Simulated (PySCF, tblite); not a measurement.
# C₄H₄NO₂−: tautomers

Wanted: tautomers for C₄H₄NO₂− (`C[C@H](C#N)C(=O)[O-]`).

Computed with tblite 0.8.0 and PySCF 2.14.0 and routines of our own; the level stands in each step. Atoms count from 0.

### 1 The starting structure

11 atoms, charge -1, multiplicity 1; geometry from: start built from the parent or by distance geometry.

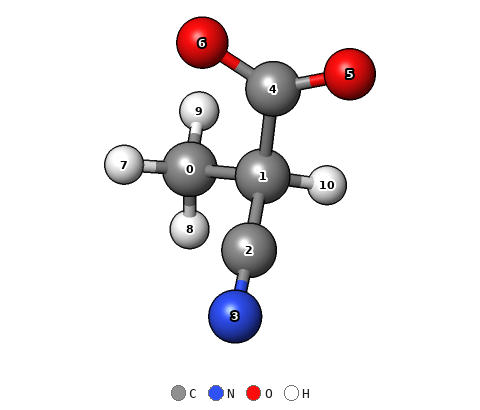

The starting geometry (carbon grey, nitrogen blue, oxygen red, hydrogen white).

### 2 Relaxing the molecule with GFN2-xTB

The job: settings as JSON, then the geometry in Å.

```
{"job": {"kind": "relax", "xc": "GFN2-xTB", "basis": "xTB"}, "charge": -1, "multiplicity": 1}
C     -1.185200    -0.273100    -0.255100
C      0.091100     0.307800     0.279800
C      0.644500     1.331300    -0.586900
N      0.953600     2.220900    -1.313200
C      1.166800    -0.776200     0.523000
O      1.990200    -0.520200     1.423300
O      1.091700    -1.793900    -0.230500
H     -1.065600    -0.660100    -1.257300
H     -1.963900     0.503000    -0.301800
H     -1.587500    -1.077000     0.392900
H     -0.124900     0.742900     1.273900
```

Run with:

```
$ OMP_NUM_THREADS=1 python redox_run.py task.json out
```

One launch serves the whole session: the jobs run in the order shown.

The program printed:

```text
step      E/eV     max force
  0    -594.84445    4.255
  1    -594.66751   12.270
  2    -595.05860    1.726
  3    -595.08677    1.689
  4    -595.11582    0.528
  5    -595.13433    0.496
  6    -595.14539    0.311
  7    -595.14984    0.163
  8    -595.15104    0.141
  9    -595.15299    0.102
 10    -595.15389    0.101
 11    -595.15491    0.092
 12    -595.15555    0.079
 13    -595.15607    0.068
 14    -595.15651    0.078
 15    -595.15704    0.095
 16    -595.15763    0.090
 17    -595.15817    0.068
 18    -595.15860    0.063
 19    -595.15894    0.056
 20    -595.15921    0.062
 21    -595.15942    0.047
 22    -595.15955    0.033
 23    -595.15965    0.026
 24    -595.15973    0.033
 25    -595.15984    0.033
 26    -595.15997    0.037
 27    -595.16012    0.033
 28    -595.16025    0.034
 29    -595.16038    0.038
 30    -595.16053    0.037
 31    -595.16075    0.048
 32    -595.16106    0.051
 33    -595.16147    0.072
 34    -595.16197    0.077
 35    -595.16247    0.056
 36    -595.16282    0.042
 37    -595.16302    0.032
 38    -595.16315    0.032
 39    -595.16328    0.041
 40    -595.16349    0.049
 41    -595.16378    0.050
 42    -595.16413    0.057
 43    -595.16446    0.054
 44    -595.16478    0.071
 45    -595.16516    0.071
 46    -595.16579    0.100
 47    -595.16615    0.071
 48    -595.16635    0.031
 49    -595.16641    0.020
 50    -595.16644    0.013
 51    -595.16646    0.013
 52    -595.16647    0.010
```

Relaxation path: (not every step is listed) (the energy doesn't fall at every step)

| step | energy from step 0 (eV) | largest force (eV/Å) |
| --- | --- | --- |
| 0 | 0.0000 | 4.2551 |
| 1 | 0.1769 | 12.2704 |
| 2 | -0.2141 | 1.7263 |
| 3 | -0.2423 | 1.6894 |
| 4 | -0.2714 | 0.5277 |
| 5 | -0.2899 | 0.4955 |
| 6 | -0.3009 | 0.3112 |
| 7 | -0.3054 | 0.1631 |
| 8 | -0.3066 | 0.1415 |
| 11 | -0.3105 | 0.0923 |
| 14 | -0.3121 | 0.0783 |
| 17 | -0.3137 | 0.0677 |
| 20 | -0.3148 | 0.0625 |
| 23 | -0.3152 | 0.0262 |
| 26 | -0.3155 | 0.0375 |
| 29 | -0.3159 | 0.0382 |
| 32 | -0.3166 | 0.0507 |
| 35 | -0.3180 | 0.0558 |
| 38 | -0.3187 | 0.0322 |
| 41 | -0.3193 | 0.0500 |
| 44 | -0.3203 | 0.0707 |
| 47 | -0.3217 | 0.0707 |
| 48 | -0.3219 | 0.0311 |
| 49 | -0.3220 | 0.0202 |
| 50 | -0.3220 | 0.0135 |
| 51 | -0.3220 | 0.0135 |
| 52 | -0.3220 | 0.0100 |

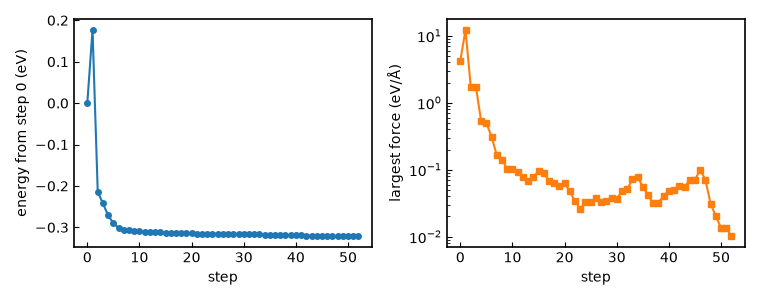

Energy and force, step by step.

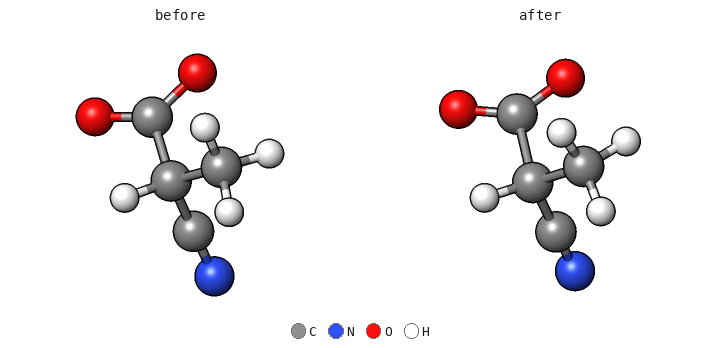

Before and after, at one scale.

Close pairs (by a distance rule), those that changed most:

| bond | before (Å) | after (Å) | change (Å) |
| --- | --- | --- | --- |
| C1–C4 | 1.546 | 1.669 | +0.122 |
| C4–O6 | 1.269 | 1.222 | -0.047 |
| C2–N3 | 1.189 | 1.153 | -0.036 |
| C1–C2 | 1.451 | 1.415 | -0.036 |
| C0–C1 | 1.501 | 1.525 | +0.024 |
| C4–O5 | 1.247 | 1.224 | -0.023 |
| C0–H9 | 1.108 | 1.090 | -0.019 |
| C1–H10 | 1.106 | 1.095 | -0.012 |

The next job starts from the end point, and lists it.

### 3 Vibrational analysis with GFN2-xTB

The job: settings as JSON, then the geometry in Å.

```
{"job": {"kind": "ir", "xc": "GFN2-xTB", "basis": "xTB"}, "charge": -1, "multiplicity": 1}
C     -1.232155    -0.263147    -0.231620
C      0.048692     0.366941     0.304049
C      0.558898     1.362706    -0.561624
N      0.994305     2.158897    -1.273008
C      1.225108    -0.806373     0.460344
O      1.925126    -0.648491     1.451340
O      1.200910    -1.658610    -0.414941
H     -0.992073    -0.847027    -1.118852
H     -1.980694     0.490898    -0.489680
H     -1.652749    -0.935815     0.515287
H     -0.084519     0.785363     1.306778
```

The program printed:

```text
mode    cm-1     km/mol
  1      52.0      1.49
  2     131.5      8.29
  3     143.0      0.43
  4     203.9      4.69
  5     236.9      3.43
  6     418.2      5.58
  7     434.6      1.94
  8     563.9      8.25
  9     629.5      6.63
 10     715.8    206.27
 11     726.7    228.10
 12     918.6     33.17
 13    1003.0     11.34
 14    1083.5      1.62
 15    1109.5     44.20
 16    1140.2     73.27
 17    1281.7    104.72
 18    1312.7    302.61
 19    1394.0      9.43
 20    1493.4      1.66
 21    1503.5      5.05
 22    1882.4    694.43
 23    2345.8    497.38
 24    2928.3     51.58
 25    2948.3     95.95
 26    3007.4     58.51
 27    3024.7     19.56
ZPE 195.188  H(298)-E 216.986  G(298)-E 112.278 kJ/mol  S 351.19 J/(mol K)
```

The strongest bands and the atoms that carry them (share of the mass-weighted mode):

| cm⁻¹ | km/mol | atoms |
| --- | --- | --- |
| 716 | 206.3 | C4 59 %, O6 19 %, O5 19 % |
| 727 | 228.1 | C4 57 %, C1 15 % |
| 1140 | 73.3 | C1 30 %, H10 24 %, C0 14 %, H7 11 % |
| 1282 | 104.7 | H10 38 %, C1 29 % |
| 1313 | 302.6 | O5 28 %, O6 27 %, C4 22 %, C1 11 % |
| 1882 | 694.4 | C4 70 %, O6 15 %, O5 15 % |
| 2346 | 497.4 | C2 61 %, N3 38 % |
| 2948 | 96.0 | H8 92 % |

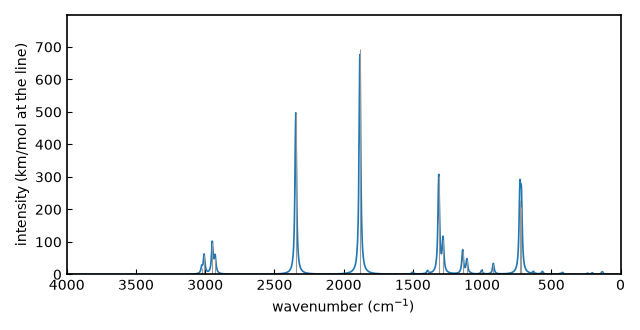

The infrared spectrum from these modes, unscaled. Lines are broadened to a width of 14 cm⁻¹ (Lorentzian).

### 4 Optimising the geometry at PBE0-D3(BJ)/ma-def2-SVP

Settings changed since step 3:

```diff
@@ -1,2 +1,2 @@
-{"job": {"kind": "ir", "xc": "GFN2-xTB", "basis": "xTB"}, "charge": -1, "multiplicity": 1}
+{"job": {"xc": "PBE0", "basis": "ma-def2-SVP", "d3": "d3bj", "grid": 1, "kind": "geom"}, "charge": -1, "multiplicity": 1}
 C     -1.232155    -0.263147    -0.231620
```

The program printed:

```text
step   0  E = -359.44681630  max force = 0.029577
step   1  E = -359.44969260  max force = 0.006146
step   2  E = -359.44980574  max force = 0.001767
step   3  E = -359.44983166  max force = 0.000711
step   4  E = -359.44983214  max force = 0.000172
optimisation converged
```

It took 52 s on 1 thread of Arm Neoverse N1, shared host; peak memory 0.59 GiB.

Step by step:

| step | energy from step 0 (eV) | largest force component (eV/Å) |
| --- | --- | --- |
| 0 | 0.0000 | 1.5209 |
| 1 | -0.0783 | 0.3160 |
| 2 | -0.0813 | 0.0909 |
| 3 | -0.0821 | 0.0366 |
| 4 | -0.0821 | 0.0088 |

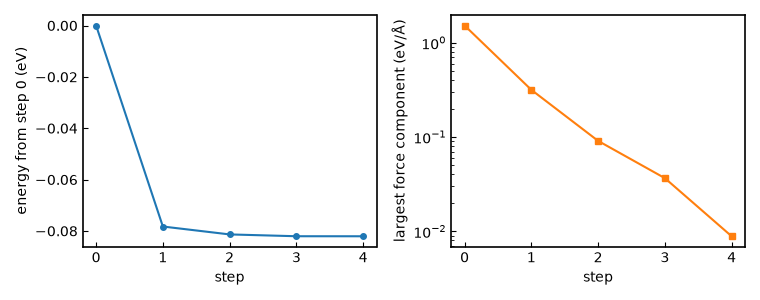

Energy and force, step by step.

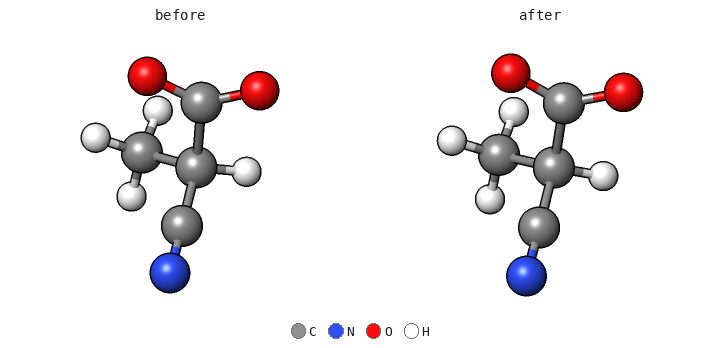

Before and after, at one scale.

Distances of close pairs at the start and the end, largest changes first:

| bond | before (Å) | after (Å) | change (Å) |
| --- | --- | --- | --- |
| C1–C4 | 1.669 | 1.607 | -0.062 |
| C1–C2 | 1.415 | 1.453 | +0.038 |
| C4–O6 | 1.222 | 1.239 | +0.017 |
| C4–O5 | 1.224 | 1.239 | +0.016 |
| C0–H9 | 1.090 | 1.100 | +0.011 |
| C0–H7 | 1.089 | 1.099 | +0.010 |
| C0–H8 | 1.093 | 1.102 | +0.009 |
| C2–N3 | 1.153 | 1.162 | +0.009 |

The end geometry stands in the next job.

| at the end point | value |
| --- | --- |
| point group (found at 0.08 Å tolerance) | C1 |
| rotational constants (GHz, main isotopes) | 3.849, 2.157, 1.755 |

### 5 Harmonic vibrations (C₄H₄NO₂−): PBE0-D3(BJ)/ma-def2-SVP

The job: settings as JSON, then the geometry in Å.

```
{"job": {"xc": "PBE0", "basis": "ma-def2-SVP", "d3": "d3bj", "grid": 2, "kind": "hessian"}, "charge": -1, "multiplicity": 1}
C     -1.217465    -0.261771    -0.270988
C      0.073793     0.331813     0.284921
C      0.601695     1.352569    -0.604126
N      1.000226     2.171326    -1.325732
C      1.179374    -0.802305     0.555638
O      1.854763    -0.612845     1.577425
O      1.193303    -1.714381    -0.283317
H     -0.986050    -0.838733    -1.177387
H     -1.968750     0.510813    -0.503262
H     -1.644165    -0.960621     0.464184
H     -0.099836     0.820871     1.256870
```

The program printed:

```text
coarse grid: 10064 points
cycle   1  E = -359.1552465467  dE =  9.220e-01  |g| = 1.065e+00  |ddm| = 5.054e+00
cycle   2  E = -358.5469263616  dE =  6.083e-01  |g| = 2.045e+00  |ddm| = 2.937e+01
cycle   3  E = -359.3798829381  dE = -8.330e-01  |g| = 1.988e-01  |ddm| = 2.693e+01
cycle   4  E = -359.3849240500  dE = -5.041e-03  |g| = 1.437e-01  |ddm| = 5.966e-01
cycle   5  E = -359.3891318921  dE = -4.208e-03  |g| = 4.255e-02  |ddm| = 2.012e-01
cycle   6  E = -359.3895472702  dE = -4.154e-04  |g| = 5.260e-03  |ddm| = 8.251e-02
cycle   7  E = -359.3895531441  dE = -5.874e-06  |g| = 1.816e-03  |ddm| = 2.000e-02
final grid: 99728 points
cycle   8  E = -359.4498201074  dE = -6.850e-06  |g| = 1.144e-02  |ddm| = 7.557e-02
cycle   9  E = -359.4497774975  dE =  4.261e-05  |g| = 1.877e-02  |ddm| = 7.788e-02
cycle  10  E = -359.4498457836  dE = -6.829e-05  |g| = 1.389e-03  |ddm| = 5.528e-02
cycle  11  E = -359.4498461734  dE = -3.898e-07  |g| = 3.867e-04  |ddm| = 3.794e-03
cycle  12  E = -359.4498461999  dE = -2.653e-08  |g| = 1.262e-04  |ddm| = 8.189e-04
cycle  13  E = -359.4498462033  dE = -3.436e-09  |g| = 2.351e-05  |ddm| = 3.158e-04
cycle  14  E = -359.4498462034  dE = -7.378e-11  |g| = 1.699e-05  |ddm| = 9.429e-05
cycle  15  E = -359.4498462035  dE = -5.787e-11  |g| = 4.424e-06  |ddm| = 2.367e-05
converged SCF energy = -359.4498462035

mode    cm-1
  1      13.2
  2     150.6
  3     211.2
  4     222.3
  5     262.8
  6     431.3
  7     455.8
  8     590.4
  9     665.4
 10     790.0
 11     822.9
 12     892.5
 13    1006.0
 14    1099.9
 15    1118.5
 16    1187.1
 17    1315.5
 18    1358.3
 19    1386.3
 20    1452.5
 21    1467.1
 22    1809.4
 23    2354.4
 24    3046.1
 25    3091.5
 26    3139.2
 27    3172.1
ZPE 200.449  H(298)-E 221.597  G(298)-E 117.239 kJ/mol  S 350.02 J/(mol K)
```

Run time: 8 min. Hardware: 1 thread of Arm Neoverse N1, shared host; peak memory 2.1 GiB.

Zero-point energy 200.45 kJ/mol (xTB gave 195.19).

### 6 Single point (C₄H₄NO₂−): wB97X-D3(BJ)/ma-def2-SVP

Geometry: PBE0-D3(BJ)/ma-def2-SVP.

Settings changed since step 5:

```diff
@@ -1,2 +1,2 @@
-{"job": {"xc": "PBE0", "basis": "ma-def2-SVP", "d3": "d3bj", "grid": 2, "kind": "hessian"}, "charge": -1, "multiplicity": 1}
+{"job": {"kind": "sp", "xc": "wB97X", "basis": "ma-def2-SVP", "d3": "d3bj", "grid": 2}, "charge": -1, "multiplicity": 1}
 C     -1.217465    -0.261771    -0.270988
```

The program printed:

```text
coarse grid: 10064 points
cycle   1  E = -359.6265076565  dE =  1.066e+00  |g| = 1.141e+00  |ddm| = 4.759e+00
cycle   2  E = -359.4694646223  dE =  1.570e-01  |g| = 1.531e+00  |ddm| = 6.615e+00
cycle   3  E = -359.8975092298  dE = -4.280e-01  |g| = 1.149e-01  |ddm| = 3.919e+00
cycle   4  E = -359.8992628144  dE = -1.754e-03  |g| = 8.024e-02  |ddm| = 2.614e-01
cycle   5  E = -359.9006384045  dE = -1.376e-03  |g| = 1.273e-02  |ddm| = 1.106e-01
cycle   6  E = -359.9006841833  dE = -4.578e-05  |g| = 3.879e-03  |ddm| = 4.139e-02
cycle   7  E = -359.9006895036  dE = -5.320e-06  |g| = 9.080e-04  |ddm| = 1.336e-02
final grid: 99728 points
cycle   8  E = -359.9596928848  dE = -1.653e-05  |g| = 6.264e-03  |ddm| = 4.859e-02
cycle   9  E = -359.9596911926  dE =  1.692e-06  |g| = 7.231e-03  |ddm| = 3.079e-02
cycle  10  E = -359.9597003348  dE = -9.142e-06  |g| = 3.889e-04  |ddm| = 1.507e-02
cycle  11  E = -359.9597003599  dE = -2.510e-08  |g| = 2.711e-04  |ddm| = 1.254e-03
cycle  12  E = -359.9597003753  dE = -1.545e-08  |g| = 8.819e-05  |ddm| = 5.122e-04
cycle  13  E = -359.9597003772  dE = -1.875e-09  |g| = 1.241e-05  |ddm| = 1.421e-04
converged SCF energy = -359.9597003772
```

Wall time 11 s (1 thread of Arm Neoverse N1, shared host); peak memory 0.6 GiB.

### 7 Single point (C4H4NO2−): wB97X-D3(BJ)/ma-def2-SVP in 1,4-dioxane

Geometry: PBE0-D3(BJ)/ma-def2-SVP.

Settings changed since step 6:

```diff
@@ -1,2 +1,2 @@
-{"job": {"kind": "sp", "xc": "wB97X", "basis": "ma-def2-SVP", "d3": "d3bj", "grid": 2}, "charge": -1, "multiplicity": 1}
+{"job": {"kind": "sp", "xc": "wB97X", "basis": "ma-def2-SVP", "d3": "d3bj", "grid": 2, "solvent": "1,4-dioxane"}, "charge": -1, "multiplicity": 1}
 C     -1.217465    -0.261771    -0.270988
```

The program printed:

```text
final grid: 99728 points
cycle   1  E = -360.0112564617  dE = -7.541e-04  |g| = 1.780e-02  |ddm| = 8.089e-01
cycle   2  E = -360.0112913825  dE = -3.492e-05  |g| = 1.783e-02  |ddm| = 1.248e-01
cycle   3  E = -360.0113519628  dE = -6.058e-05  |g| = 3.568e-03  |ddm| = 4.614e-02
cycle   4  E = -360.0113560143  dE = -4.052e-06  |g| = 1.695e-03  |ddm| = 2.274e-02
cycle   5  E = -360.0113569323  dE = -9.180e-07  |g| = 5.825e-04  |ddm| = 9.292e-03
cycle   6  E = -360.0113570361  dE = -1.038e-07  |g| = 1.373e-04  |ddm| = 2.469e-03
cycle   7  E = -360.0113570459  dE = -9.733e-09  |g| = 4.214e-05  |ddm| = 1.056e-03
converged SCF energy = -360.0113570459
```

Wall time 9.8 s (1 thread of Arm Neoverse N1, shared host); peak memory 0.65 GiB.

### 8 Single point (C4H4NO2−): wB97X-D3(BJ)/ma-def2-SVP in cyclohexane

Geometry: PBE0-D3(BJ)/ma-def2-SVP.

Settings changed since step 7:

```diff
@@ -1,2 +1,2 @@
-{"job": {"kind": "sp", "xc": "wB97X", "basis": "ma-def2-SVP", "d3": "d3bj", "grid": 2, "solvent": "1,4-dioxane"}, "charge": -1, "multiplicity": 1}
+{"job": {"kind": "sp", "xc": "wB97X", "basis": "ma-def2-SVP", "d3": "d3bj", "grid": 2, "solvent": "cyclohexane"}, "charge": -1, "multiplicity": 1}
 C     -1.217465    -0.261771    -0.270988
```

The program printed:

```text
final grid: 99728 points
cycle   1  E = -360.0069947132  dE = -6.217e-04  |g| = 1.620e-02  |ddm| = 7.488e-01
cycle   2  E = -360.0070223628  dE = -2.765e-05  |g| = 1.626e-02  |ddm| = 1.157e-01
cycle   3  E = -360.0070725492  dE = -5.019e-05  |g| = 3.239e-03  |ddm| = 4.309e-02
cycle   4  E = -360.0070757988  dE = -3.250e-06  |g| = 1.526e-03  |ddm| = 2.086e-02
cycle   5  E = -360.0070765418  dE = -7.430e-07  |g| = 5.312e-04  |ddm| = 8.846e-03
cycle   6  E = -360.0070766280  dE = -8.620e-08  |g| = 1.245e-04  |ddm| = 2.396e-03
cycle   7  E = -360.0070766359  dE = -7.969e-09  |g| = 3.818e-05  |ddm| = 9.499e-04
converged SCF energy = -360.0070766359
```

Wall time 9.9 s (1 thread of Arm Neoverse N1, shared host); peak memory 0.65 GiB.

### 9 Relaxing the molecule with GFN2-xTB

This step treats C₄H₄NO₂−, `C/C(C#N)=C(\[O-])O`.

The job: settings as JSON, then the geometry in Å.

```
{"job": {"kind": "relax", "xc": "GFN2-xTB", "basis": "xTB"}, "charge": -1, "multiplicity": 1}
C     -1.091600    -0.985700     0.363900
C      0.116100    -0.189100    -0.025300
C      1.342000    -0.976500    -0.161700
N      2.243300    -1.657500    -0.296400
C      0.119100     1.143900    -0.163700
O     -0.858300     1.939700    -0.074000
O      1.350100     1.699800    -0.525400
H     -0.939300    -1.495300     1.323300
H     -1.318500    -1.733300    -0.403300
H     -2.011700    -0.362900     0.490300
H      1.059700     2.622300    -0.579700
```

The program printed:

```text
step      E/eV     max force
  0    -594.29182    5.214
  1    -594.11463    8.570
  2    -594.50648    1.305
  3    -594.52746    0.835
  4    -594.54792    0.425
  5    -594.56963    0.470
  6    -594.57677    0.361
  7    -594.58343    0.169
  8    -594.58574    0.138
  9    -594.58751    0.119
 10    -594.58871    0.098
 11    -594.58957    0.071
 12    -594.59004    0.054
 13    -594.59046    0.051
 14    -594.59097    0.061
 15    -594.59154    0.063
 16    -594.59203    0.065
 17    -594.59243    0.051
 18    -594.59281    0.052
 19    -594.59315    0.045
 20    -594.59340    0.044
 21    -594.59354    0.037
 22    -594.59365    0.027
 23    -594.59373    0.025
 24    -594.59379    0.015
 25    -594.59381    0.013
 26    -594.59381    0.008
```

Along the way: (the energy doesn't fall at every step)

| step | energy from step 0 (eV) | largest force (eV/Å) |
| --- | --- | --- |
| 0 | 0.0000 | 5.2141 |
| 1 | 0.1772 | 8.5704 |
| 2 | -0.2147 | 1.3054 |
| 3 | -0.2356 | 0.8351 |
| 4 | -0.2561 | 0.4247 |
| 5 | -0.2778 | 0.4698 |
| 6 | -0.2849 | 0.3607 |
| 7 | -0.2916 | 0.1687 |
| 8 | -0.2939 | 0.1379 |
| 9 | -0.2957 | 0.1192 |
| 10 | -0.2969 | 0.0983 |
| 11 | -0.2977 | 0.0705 |
| 12 | -0.2982 | 0.0539 |
| 13 | -0.2986 | 0.0513 |
| 14 | -0.2991 | 0.0610 |
| 15 | -0.2997 | 0.0627 |
| 16 | -0.3002 | 0.0650 |
| 17 | -0.3006 | 0.0507 |
| 18 | -0.3010 | 0.0519 |
| 19 | -0.3013 | 0.0448 |
| 20 | -0.3016 | 0.0442 |
| 21 | -0.3017 | 0.0372 |
| 22 | -0.3018 | 0.0271 |
| 23 | -0.3019 | 0.0251 |
| 24 | -0.3020 | 0.0149 |
| 25 | -0.3020 | 0.0132 |
| 26 | -0.3020 | 0.0081 |

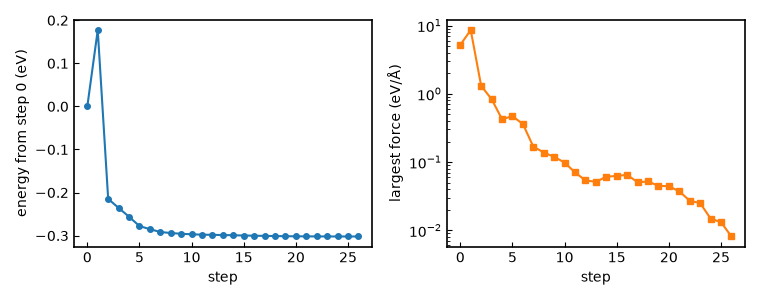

Energy and force, step by step.

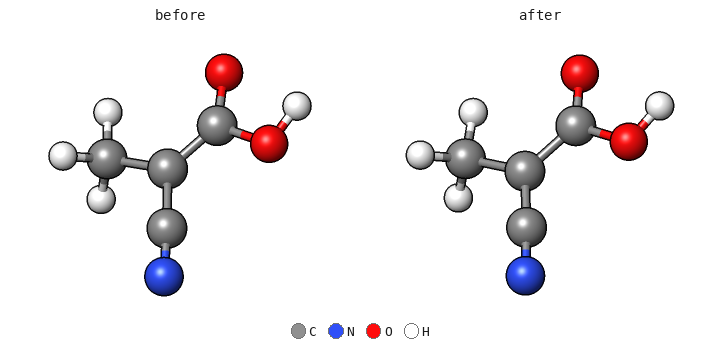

The geometry before (left) and after (right).

Distances of close pairs at the start and the end, largest changes first:

| bond | before (Å) | after (Å) | change (Å) |
| --- | --- | --- | --- |
| C1–C2 | 1.463 | 1.377 | -0.087 |
| C1–C4 | 1.340 | 1.388 | +0.047 |
| C0–H9 | 1.118 | 1.089 | -0.029 |
| C2–N3 | 1.138 | 1.162 | +0.025 |
| C4–O5 | 1.264 | 1.242 | -0.021 |
| C0–C1 | 1.498 | 1.510 | +0.011 |
| C4–O6 | 1.398 | 1.406 | +0.007 |
| O6–H10 | 0.969 | 0.966 | -0.002 |

The end geometry stands in the next job.

(Part 1 of 3 ends here.)
